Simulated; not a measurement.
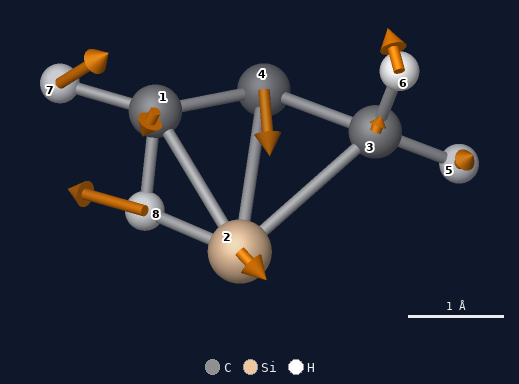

A relaxation of C3H4Si. The starting structure is drawn; orange arrows show the displacements, at their true length. The two geometries are superimposed by the best rigid fit.

Style: ball-and-stick. Shown from a free direction.

It is one of the separated reactants of a reaction.

All numbers below come from an electronic-structure code, RKS PBE-D4/def2-SVP. Settings: force threshold 0.03 eV/Å; at most 250 steps.

### What did the optimiser do to the structure, and how much energy did it gain?

The energy falls by 453.2 kJ/mol in 28 accepted moves (30 points after the start). The largest force component goes from 8 to 0.014 eV/Å. The line search rejected the trial steps at points 24, 28 of the run. The atom that moves furthest after the best rigid fit is H8 (1.07 Å). By element the largest moves are H 1.07 Å, C 0.71 Å, Si 0.42 Å. Among the contacts that change: Si2–H8 1.293 → 2.715 Å, C1–Si2 1.821 → 2.189 Å, Si2–C4 2.167 → 1.816 Å, Si2–C3 1.983 → 2.200 Å. Bonds break, among them: Si2–H8 (1.29 → 2.72 Å). Among the angles between lasting bonds that change: Si2–C1–H8 44.2° → 106.4°, Si2–C1–C4 84.2° → 55.7°, C1–C4–Si2 56.7° → 84.5°.

Cost: the run behind this (8 atoms in its input) took 34 s (wall time) on 2 threads of Arm Neoverse V2. Launch command: `dft run in.yaml --threads 2 --pin off --events-out ev --progress --plain --max-ram 4352MiB`. The host was shared, and the program was a development build.
